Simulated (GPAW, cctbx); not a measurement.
# Structure factors of NiSi₂ by PBE, LDA, RPBE and r²SCAN

NiSi₂, cubic, space group Fm3̄m (No. 225); a = 5.462 Å. The same cell was run with PBE, LDA, RPBE and r²SCAN in GPAW, and the bars show how far three structure factors of the conventional cell lie from those by PBE. The cell and the atoms were relaxed with PBE first. The run is spin-polarised and started ferromagnetic. Core electrons are frozen as in free atoms, for r²SCAN as in those by PBE.

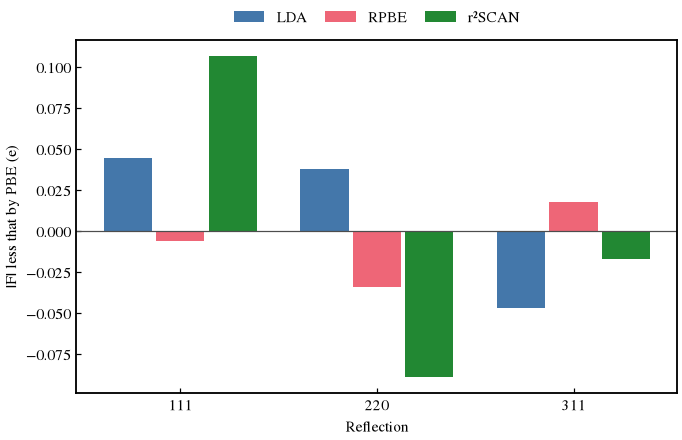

| functional | F(111) (e) | F(220) (e) | F(311) (e) |
| --- | --- | --- | --- |
| PBE | 95.791 | 148.987 | 73.297 |
| LDA | 95.836 | 149.025 | 73.250 |
| RPBE | 95.785 | 148.953 | 73.315 |
| r²SCAN | 95.898 | 148.898 | 73.280 |

The largest difference is 0.107 e, by r²SCAN on 111. For comparison, bonding itself changes |F| of 111 by 1.274 e with PBE, so the choice of functional is a small correction to it.

Unless a measurement is named, the values are calculated.

What the underlying runs cost (Si2Ni), on shared hosts:

| program | run | level | atoms | k-mesh | cutoff | hardware | runs | wall time |
| --- | --- | --- | --- | --- | --- | --- | --- | --- |
| GPAW | SCF and density | PBE, spin-polarised | 3 | 7×7×7 | 450 eV | 4 MPI ranks of Arm Neoverse V1 | 1 | 8.3 s |
| cctbx | structure factors | – | – | – | – | 1 thread of Arm Neoverse V1 | 3 | 0.24 to 0.25 s each |
| GPAW | SCF and density | LDA, spin-polarised | 3 | 7×7×7 | 450 eV | 4 MPI ranks of Arm Neoverse V1 | 1 | 7.4 s |
| GPAW | SCF and density | RPBE, spin-polarised | 3 | 7×7×7 | 450 eV | 4 MPI ranks of Arm Neoverse V1 | 1 | 8.4 s |
| GPAW | SCF and density | r2SCAN, spin-polarised | 3 | 7×7×7 | 450 eV | 4 MPI ranks of Arm Neoverse V1 | 1 | 16 s |

Each time is that of one step. Some steps read the files of earlier runs, which need not all be listed here.
